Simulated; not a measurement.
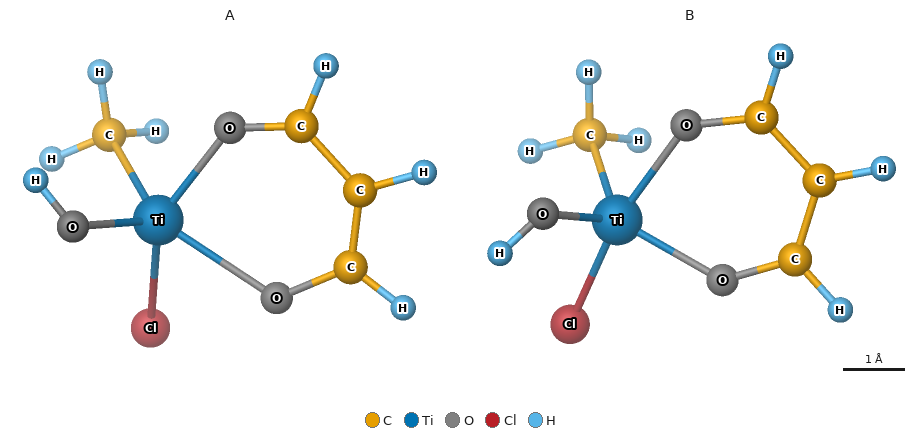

Two geometries of C4H7ClO3Ti (coarse preliminary run), drawn at one scale. One is the start of a relaxation, the other its converged end. A ball-and-stick model, seen at a tilt.

Level of theory: RKS PBE-D4/def2-SVP. (force threshold 0.03 eV/Å; at most 200 steps)

### Which geometry has the lower energy?

Structure B is the relaxed one. The start comes from a force field. An H atom moves most after the best rigid fit: 1.20 Å. By element the largest moves are H 1.20 Å, Cl 1.04 Å, O 0.38 Å, C 0.34 Å, Ti 0.12 Å. Some distances before and after: Cl–Ti 2.784 → 2.246 Å, O–Ti 2.335 → 2.007 Å, C–Ti 2.320 → 2.095 Å, O–Ti 2.001 → 1.781 Å. Among the angles between lasting bonds that change: Cl–Ti–O 138.5° → 163.1°, O–Ti–Cl 119.0° → 102.0°, Cl–Ti–O 75.9° → 89.6°. Among other motions, torsion angles change about O–Ti by about 120°. After 27 accepted moves (33 points after the start) the energy has fallen by 3.175 eV. The largest force component goes from 6.3 to 0.015 eV/Å. The line search rejected the trial steps at points 5, 9, 20, 23, 26, 29 of the run, counted from 0. The run took about 50 s of wall time on a shared GPU.

Hardware used: one NVIDIA H100 GPU, with 4 threads of AMD EPYC 7R13. The host and GPU were shared, and the program was a development build.
